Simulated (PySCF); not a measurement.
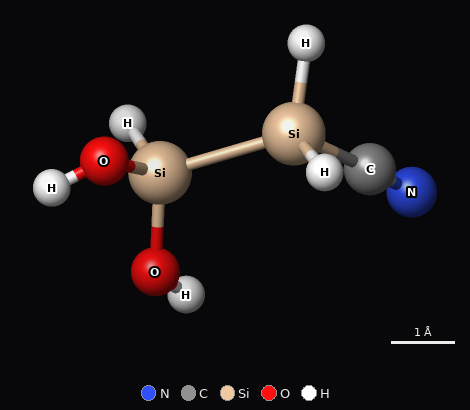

Fig. 1: The input geometry (ball-and-stick view, seen at a tilt). Bond lengths as drawn: C–N 1.13 Å, C–Si 1.86 Å, H–O 0.93 to 0.94 Å, H–Si 1.46 to 1.47 Å, O–Si 1.60 to 1.63 Å and Si–Si 2.34 Å.

**Geometry relaxation, with input and output: CH5NO2Si2**

System: CH5NO2Si2.
Method: PBE0-D3(BJ)/def2-SVP geometry optimisation, gas phase (PySCF 2.14.0).

### Input file
```
{"job": {"xc": "PBE0", "basis": "def2-SVP", "d3": "d3bj", "grid": 1, "shake": 0.01, "kind": "geom"}, "charge": 0, "multiplicity": 1}
N     -3.095940    -0.504440    -1.144620
C     -2.355130    -0.219330    -0.339470
Si    -1.033470     0.190390     0.900460
Si     1.025600    -0.306800    -0.100270
O      1.181780     0.385220    -1.569390
O      2.065540     0.415860     0.874130
H     -1.295050     1.593530     1.240600
H     -1.342670    -0.629820     2.066120
H      1.314200    -1.728000    -0.228250
H      0.632830     0.167380    -2.293130
H      2.940410     0.610180     0.578160
```

The first line tells a small driver script what to run in PySCF; the rest is the geometry in Å.

Hardware: 1 CPU thread, shared host.

Launched with:
```bash
OMP_NUM_THREADS=1 python <driver script> task.json out
```

### Log
```
step   0  E = -824.48093374  max force = 0.056966
step   1  E = -824.48909573  max force = 0.006282
step   2  E = -824.48946457  max force = 0.001525
step   3  E = -824.48958760  max force = 0.001515
step   4  E = -824.48968417  max force = 0.002098
step   5  E = -824.48977723  max force = 0.001491
step   6  E = -824.48981903  max force = 0.000701
step   7  E = -824.48983560  max force = 0.000583
step   8  E = -824.48984287  max force = 0.000426
optimisation converged
```

### Trajectory as extended XYZ (Å, eV, eV/Å), 9 frames, from step=0 to step=8
```
11
Properties=species:S:1:pos:R:3:forces:R:3 step=0 energy=-22435.26895
N    -3.0959   -0.5044   -1.1446   -2.7170  -1.0077  -2.9293
C    -2.3551   -0.2193   -0.3395    2.6355   0.8682   2.7090
Si   -1.0335    0.1904    0.9005   -0.1306  -0.1389  -0.4114
Si    1.0256   -0.3068   -0.1003   -1.0909  -0.3539  -0.4735
O     1.1818    0.3852   -1.5694    0.8321   0.8362   0.3412
O     2.0655    0.4159    0.8741    0.4299   0.7575   1.5946
H    -1.2951    1.5935    1.2406    0.1576   0.4914   0.0674
H    -1.3427   -0.6298    2.0661   -0.0712  -0.4032   0.5567
H     1.3142   -1.7280   -0.2283   -0.0888  -0.8314   0.0347
H     0.6328    0.1674   -2.2931   -0.9178  -0.3972  -1.2188
H     2.9404    0.6102    0.5782    0.9612   0.1790  -0.2708
11
Properties=species:S:1:pos:R:3:forces:R:3 step=1 energy=-22435.49105
N    -3.0583   -0.5414   -1.1814    0.3135   0.1107   0.3203
C    -2.3194   -0.2223   -0.3403   -0.3069  -0.0675  -0.3230
Si   -1.0596    0.2786    0.9383    0.1399   0.0298   0.0686
Si    1.0432   -0.0758   -0.0560    0.0107  -0.0851   0.1165
O     1.1438    0.6564   -1.5402   -0.1527  -0.0017  -0.2086
O     2.1147    0.6731    0.9649   -0.0209  -0.0345  -0.1603
H    -1.2687    1.7232    1.2451   -0.0924  -0.0265  -0.0172
H    -1.3263   -0.5618    2.1451    0.0187   0.0441  -0.0499
H     1.2867   -1.5522   -0.1688    0.0630   0.0951  -0.0362
H     0.5619    0.3966   -2.2680    0.1658   0.0102   0.2843
H     3.0137    0.8375    0.6550   -0.1387  -0.0746   0.0056
11
Properties=species:S:1:pos:R:3:forces:R:3 step=2 energy=-22435.50109
N    -3.0344   -0.5340   -1.1838    0.0591   0.0105   0.0358
C    -2.3066   -0.2144   -0.3377   -0.0701  -0.0065  -0.0557
Si   -1.0537    0.2845    0.9478    0.0687   0.0340   0.0255
Si    1.0396   -0.0777   -0.0537    0.0064  -0.0585   0.0784
O     1.1269    0.6566   -1.5361   -0.0238   0.0741  -0.0546
O     2.1166    0.6713    0.9534   -0.0311   0.0180  -0.0230
H    -1.2916    1.7246    1.2502   -0.0318  -0.0067  -0.0063
H    -1.3203   -0.5556    2.1502    0.0011   0.0038   0.0052
H     1.3034   -1.5452   -0.1776    0.0154   0.0068  -0.0216
H     0.5419    0.3789   -2.2476    0.0021  -0.0397   0.0270
H     3.0100    0.8232    0.6286    0.0041  -0.0358  -0.0107
11
Properties=species:S:1:pos:R:3:forces:R:3 step=3 energy=-22435.50444
N    -3.0044   -0.5326   -1.1906   -0.0416  -0.0269  -0.0779
C    -2.2908   -0.2100   -0.3352    0.0404   0.0138   0.0714
Si   -1.0471    0.2914    0.9604    0.0030   0.0122   0.0065
Si    1.0372   -0.0759   -0.0510   -0.0001  -0.0352   0.0167
O     1.0988    0.6591   -1.5355    0.0097   0.0745   0.0184
O     2.1252    0.6740    0.9399   -0.0003   0.0456   0.0168
H    -1.3066    1.7285    1.2571    0.0060   0.0032   0.0011
H    -1.3147   -0.5487    2.1620   -0.0085  -0.0033   0.0106
H     1.3102   -1.5399   -0.1852   -0.0084  -0.0175  -0.0058
H     0.5075    0.3598   -2.2312   -0.0415  -0.0460  -0.0545
H     3.0165    0.8066    0.6028    0.0411  -0.0205  -0.0033
11
Properties=species:S:1:pos:R:3:forces:R:3 step=4 energy=-22435.50707
N    -2.9643   -0.5368   -1.1993   -0.0646  -0.0332  -0.1014
C    -2.2700   -0.2090   -0.3302    0.0714   0.0140   0.1079
Si   -1.0401    0.2994    0.9778   -0.0357  -0.0083  -0.0034
Si    1.0344   -0.0705   -0.0488    0.0001  -0.0013  -0.0296
O     1.0576    0.6639   -1.5367    0.0073   0.0408   0.0531
O     2.1404    0.6815    0.9195    0.0229   0.0487   0.0126
H    -1.3164    1.7345    1.2673    0.0272   0.0087   0.0058
H    -1.3109   -0.5398    2.1793   -0.0129  -0.0046   0.0074
H     1.3101   -1.5331   -0.1922   -0.0172  -0.0215   0.0071
H     0.4594    0.3374   -2.2145   -0.0374  -0.0303  -0.0680
H     3.0316    0.7846    0.5713    0.0388  -0.0129   0.0085
11
Properties=species:S:1:pos:R:3:forces:R:3 step=5 energy=-22435.50960
N    -2.9111   -0.5473   -1.2081   -0.0398  -0.0195  -0.0611
C    -2.2433   -0.2118   -0.3208    0.0474   0.0055   0.0767
Si   -1.0322    0.3084    1.0018   -0.0430  -0.0205  -0.0071
Si    1.0301   -0.0602   -0.0480    0.0046   0.0337  -0.0503
O     0.9996    0.6712   -1.5393   -0.0079  -0.0129   0.0584
O     2.1630    0.6956    0.8869    0.0247   0.0264  -0.0130
H    -1.3204    1.7428    1.2826    0.0303   0.0087   0.0078
H    -1.3089   -0.5287    2.2036   -0.0105  -0.0032   0.0007
H     1.3034   -1.5233   -0.1983   -0.0129  -0.0130   0.0144
H     0.3963    0.3110   -2.1970   -0.0092   0.0014  -0.0439
H     3.0554    0.7543    0.5303    0.0163  -0.0066   0.0176
11
Properties=species:S:1:pos:R:3:forces:R:3 step=6 energy=-22435.51073
N    -2.8863   -0.5560   -1.2076   -0.0064  -0.0031  -0.0077
C    -2.2314   -0.2159   -0.3117    0.0082   0.0008   0.0209
Si   -1.0285    0.3120    1.0154   -0.0191  -0.0146  -0.0054
Si    1.0271   -0.0529   -0.0503    0.0077   0.0341  -0.0334
O     0.9674    0.6755   -1.5425   -0.0167  -0.0361   0.0358
O     2.1760    0.7052    0.8644    0.0060   0.0061  -0.0245
H    -1.3151    1.7475    1.2930    0.0155   0.0036   0.0057
H    -1.3085   -0.5235    2.2178   -0.0026  -0.0011  -0.0022
H     1.2962   -1.5174   -0.1994   -0.0029  -0.0025   0.0085
H     0.3646    0.3012   -2.1939    0.0105   0.0178  -0.0119
H     3.0703    0.7362    0.5085   -0.0004  -0.0050   0.0143
11
Properties=species:S:1:pos:R:3:forces:R:3 step=7 energy=-22435.51119
N    -2.8839   -0.5600   -1.1996    0.0093   0.0047   0.0195
C    -2.2307   -0.2180   -0.3029   -0.0126   0.0014  -0.0127
Si   -1.0264    0.3126    1.0213    0.0034  -0.0039  -0.0026
Si    1.0253   -0.0494   -0.0544    0.0063   0.0155  -0.0091
O     0.9550    0.6764   -1.5465   -0.0147  -0.0300   0.0097
O     2.1807    0.7102    0.8511   -0.0086   0.0004  -0.0181
H    -1.3067    1.7493    1.2998    0.0009  -0.0008   0.0030
H    -1.3053   -0.5224    2.2242    0.0036  -0.0004  -0.0015
H     1.2921   -1.5150   -0.1993    0.0038   0.0028  -0.0006
H     0.3546    0.3010   -2.1996    0.0132   0.0162   0.0063
H     3.0770    0.7274    0.4996   -0.0046  -0.0059   0.0062
11
Properties=species:S:1:pos:R:3:forces:R:3 step=8 energy=-22435.51138
N    -2.8908   -0.5594   -1.1882    0.0088   0.0052   0.0219
C    -2.2342   -0.2172   -0.2941   -0.0138   0.0030  -0.0193
Si   -1.0236    0.3126    1.0243    0.0115   0.0028  -0.0009
Si    1.0244   -0.0484   -0.0592    0.0019  -0.0024   0.0056
O     0.9496    0.6752   -1.5512   -0.0061  -0.0130  -0.0073
O     2.1818    0.7131    0.8416   -0.0116   0.0023  -0.0064
H    -1.2993    1.7497    1.3056   -0.0052  -0.0021   0.0018
H    -1.2982   -0.5229    2.2279    0.0055  -0.0010   0.0001
H     1.2915   -1.5143   -0.2010    0.0056   0.0037  -0.0053
H     0.3509    0.3016   -2.2066    0.0059   0.0076   0.0096
H     3.0798    0.7221    0.4945   -0.0025  -0.0062   0.0002
```

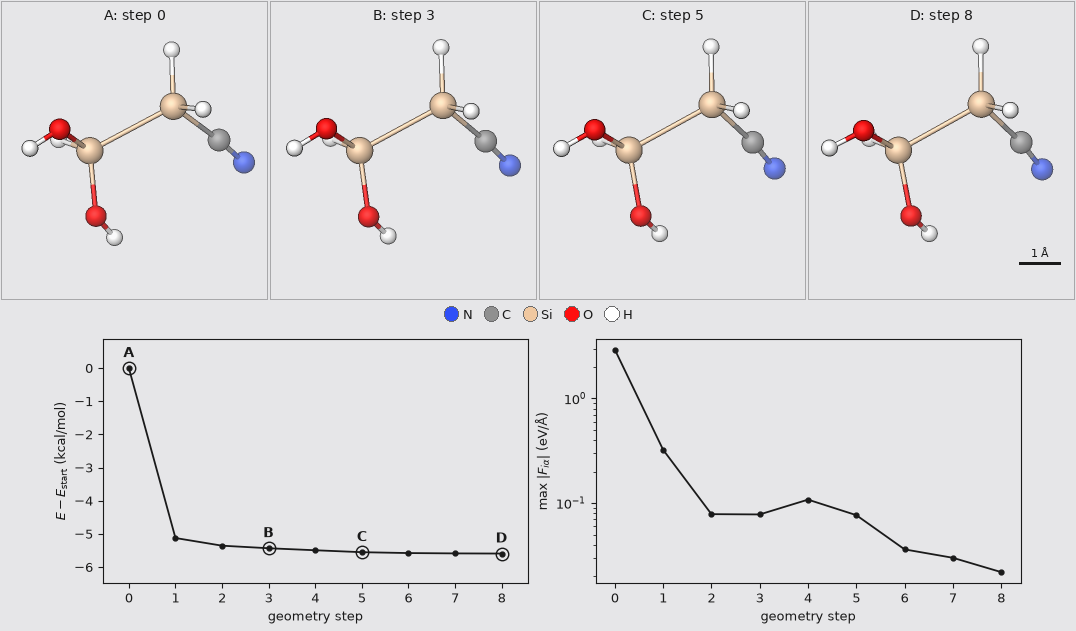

Fig. 2: Frames of the relaxation (ball-and-stick view, seen at a tilt) above the curves, on which the letters mark them (steps are counted from 0).

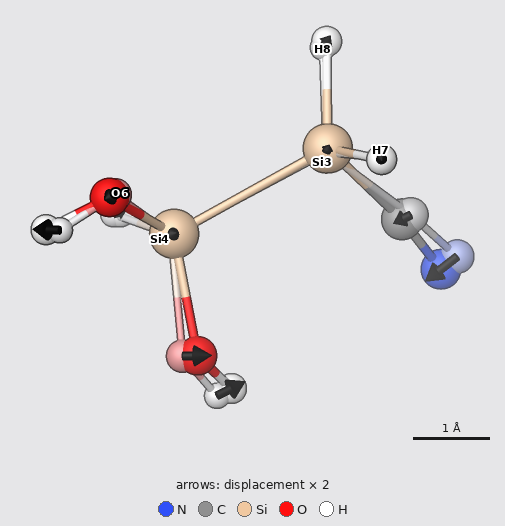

Fig. 3: Start (faint) and end (solid) with the displacements as black arrows, magnified 2 times (ball-and-stick view, seen at a tilt). The two geometries are laid on each other by the best rigid fit. The energy falls by 5.59 kcal/mol in 8 geometry steps. Largest force component: 2.9 eV/Å at the start, 0.022 eV/Å at the end. N1 moves most after the best rigid fit: 0.28 Å. By element the largest moves are N 0.28 Å, H 0.23 Å, O 0.20 Å, C 0.14 Å, Si 0.08 Å. Distances before and after: Si4–O6 1.598 → 1.653 Å, Si4–H9 1.456 → 1.497 Å, Si3–H8 1.458 → 1.491 Å, N1–C2 1.131 → 1.161 Å. Among the angles that change: C2–Si3–Si4 107.1° → 101.3°, Si4–O5–H10 122.9° → 118.1°, Si3–Si4–O6 102.4° → 106.8°. (Atoms are counted from 1 in the order of the input.)

### Key numbers

```tsv
quantity	value
outcome	converged
total energy	−824.489843 hartree
dipole moment	3.16 D
point group	C1
wall time	52 s
peak memory	0.5 GiB
```

Hardware: one thread of Arm Neoverse V1. The machine was shared with other jobs.
